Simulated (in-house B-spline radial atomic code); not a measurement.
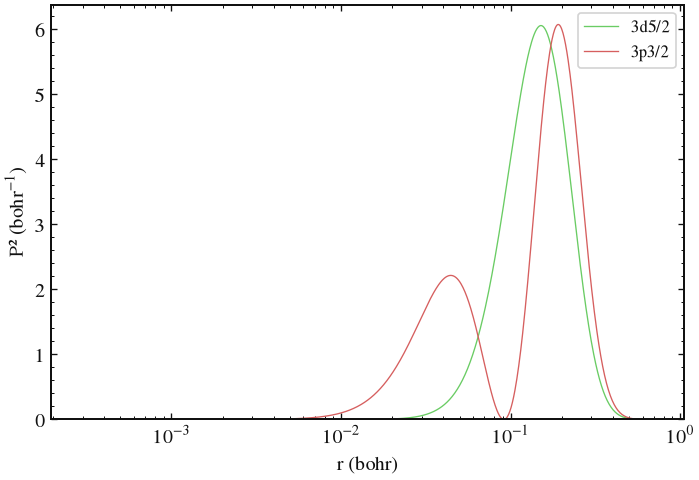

System: Yb⁵⁰⁺ (Z = 70, 20 electrons), configuration [Ar] 3d2 (3d5/2: 2). Method: Dirac-Hartree-Fock, average of configuration, Fermi nucleus, basis-set limit; computed with an in-house B-spline radial code.

```
Z = 70
electrons = 20.0
configuration = 1s2 2s2 2p6 3s2 3p6 3d+2
hamiltonian = dirac
method = hf
spin_polarised = False
nucleus = fermi
rms_radius = 5.3108
mass_number = 174
atomic_mass = 173.938867545
speed_of_light = 137.035999084
```

The plot shows the radial probability densities P² (large components) of 3d5/2 and 3p3/2.

**What does the plot show?**

3d5/2: outer maximum at 0.151 bohr, ⟨r⟩ = 0.179 bohr, 0 nodes, eigenvalue −4444 eV; 3p3/2: outer maximum at 0.191 bohr, ⟨r⟩ = 0.204 bohr, 1 node, eigenvalue −4761 eV.

A run of the calculation behind this took 0.29 s of wall time on one thread (processor not recorded).
